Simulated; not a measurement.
# CH5InOS: what the fields show

The calculation's input:

```
crystal:
  periodic: [false, false, false]
  atoms:
    - {symbol: In, position_ang: [-0.633913, -0.734534, 0.267956]}
    - {symbol: O, position_ang: [0.018274, 0.338074, -1.918816]}
    - {symbol: S, position_ang: [-1.773343, -2.149096, -1.001806]}
    - {symbol: H, position_ang: [-0.536613, -0.385297, -2.273282]}
    - {symbol: C, position_ang: [0.380640, 0.501769, 1.646716]}
    - {symbol: H, position_ang: [0.871483, 0.274601, -2.358666]}
    - {symbol: H, position_ang: [0.038526, 0.297353, 2.660575]}
    - {symbol: H, position_ang: [0.182317, 1.543669, 1.395432]}
    - {symbol: H, position_ang: [1.452529, 0.313360, 1.581892]}
basis:
  gaussian: {orbitals: def2-TZVPP}
hamiltonian: {xc: pbe0, dispersion: d4}
output: {orbitals: {seedname: orbitals}}
```

Launched as:

```sh
dft run in.yaml --threads 4 --pin off --events-out ev --progress --plain --max-ram 9574MiB
```

The product side of a reaction path; geometry: PBE0-D4/def2-TZVP; core potentials replace the inner electrons of In.

Method: RKS PBE0-D4/def2-TZVPP.

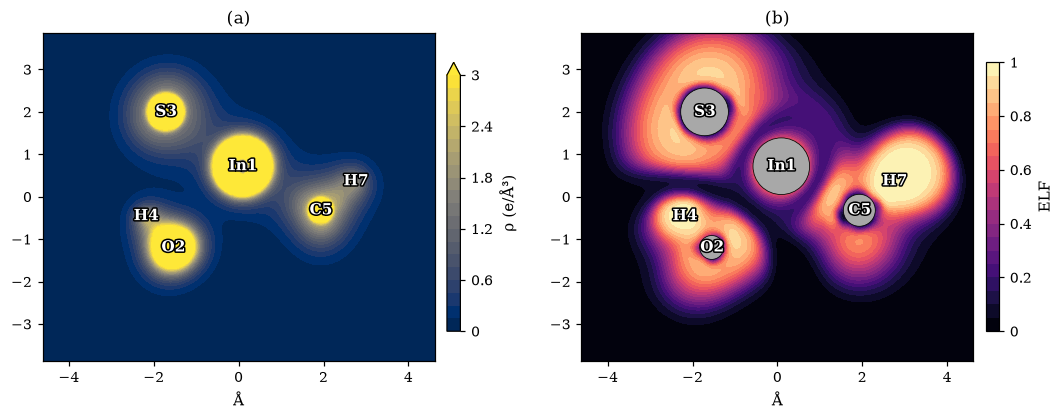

Figure 1. (a) electron density; (b) ELF on the plane of atoms In1, O2 and H4. Grey discs cover the atomic cores in the ELF map.

Describe what can be read from this map.

Answer. The section cuts through In, O, S, H and C sites. C–In (2.11 Å): ρ is about 0.74 e/Å³ halfway; the ELF peaks at about 0.85 in the valence shell of C, 0.7 Å from its nucleus, and drops to about 0.20 between the two atoms. In–S (2.22 Å): ρ at the midpoint is about 0.75 e/Å³; the ELF peaks at about 0.70 in the valence shell of S, 0.9 Å from its nucleus, and drops to about 0.25 between the two atoms. In–O (2.52 Å): the density is about 0.22 e/Å³ at the midpoint; the ELF is about 0.10 at the midpoint. O–H (0.98 Å): ρ at the midpoint is about 3.8 e/Å³; the ELF climbs to about 1 towards the hydrogen, as it does in any bond to H; a covalent bond by its length. C–H (1.09 Å): the density is about 2 e/Å³ at the midpoint; the ELF climbs to about 1 towards the hydrogen: a covalent bond by its length. The ELF also peaks beside S3, away from the bonds: lone-pair regions.

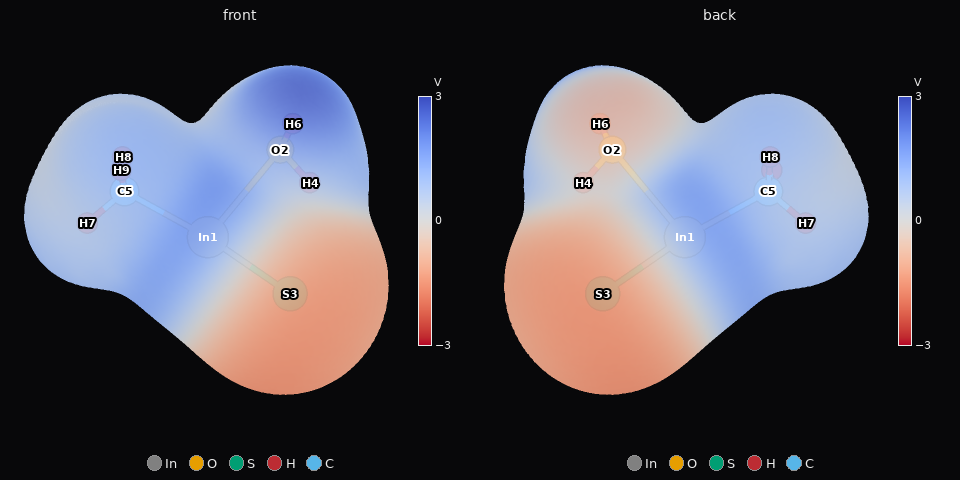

Figure 2. The electrostatic potential painted on the density surface at 0.001 e/bohr³, seen from the front and from behind; the colour scale runs from red (negative) to blue (positive).

Describe the electrostatic potential map.

Answer. The most negative region (about −1.5 V) lies over S3, the most positive (about +2.4 V) over H6.

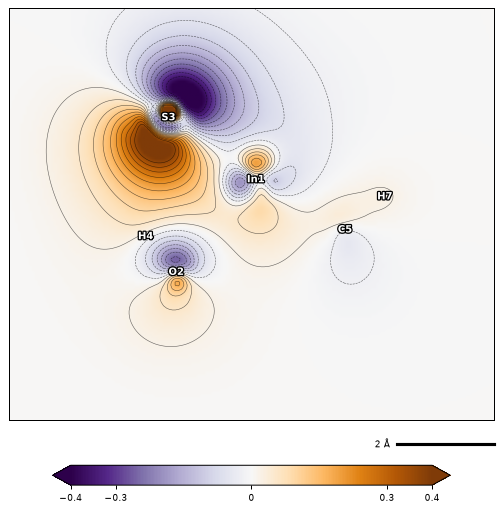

Figure 3. The HOMO−1 on the plane of atoms In1, O2 and H4 (values in Å⁻³ᐟ²; the overall sign is arbitrary).

Describe this orbital and give its energy.

Answer. It lies mainly on S3 (about 80 %) and In1 (about 15 %); largely a lone pair of S3. Its energy is −6.27 eV.

Run time: the PBE0-D4/def2-TZVPP run behind this (9 atoms in its input) needed 3 s of wall time on 4 threads of Arm Neoverse V1. The host was shared, and the program was a development build.
